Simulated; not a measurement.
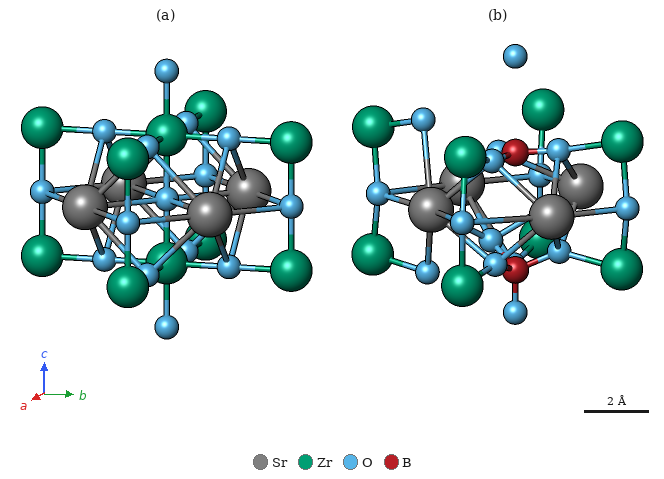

Left: perfect SrZrO3. Right: the same region with a pair of point defects, after relaxing the atoms in a supercell of 40 sites. Style: ball-and-stick. Shown: the atoms within 5.0 Å of one point, slightly off an axis.

Method: DFT, PBEsol, PAW, plane waves. (plane-wave cutoff 420 eV; k-point mesh 1 × 1 × 1; mesh shifted by (0.25, 0.25, 0.25); collinear spin) Fermi-Dirac smearing of 0.01 eV. The axes drawn are those of the host's conventional cell.

What kind of defect was made?

Two zirconium atoms are replaced by boron, the two sites 4.1 Å apart.

The charge state of the cell is 0.

How does the lattice respond?

One site: in the host the Zr atom has 6 O at 2.06 to 2.07 Å; the B atom ends with 4 O at 1.43 to 1.53 Å. The other site: in the host the Zr atom has 6 O at 2.06 to 2.07 Å; the B atom ends with 3 O at 1.35 to 1.46 Å. Of the host's atoms, an oxygen atom moves furthest from its site, by 1.59 Å. The B atom itself moves about 0.74 Å from where it was put, the exact value depending on how a shift of the host is counted. The B atom itself moves about 0.84 Å from where it was put, the exact value depending on how a shift of the host is counted. The cell's net moment is 2.00 μB.

Limits of the set-up: the periodic images lie only 8.3 Å apart, so the values are limited by the cell's size.

The PBEsol relaxation behind this (40 atoms in its input) took 43 s (wall time) on one NVIDIA GB200 GPU, with 8 threads of Arm Neoverse V2. Command: `dft run in.yaml --threads 8 --pin off --max-ram 118750MiB --runs-dir r --events-out ev --progress --plain --backend cuda --devices 0, --max-vram 170GiB`. The machine was shared, so the time is rough. The program was a development build.
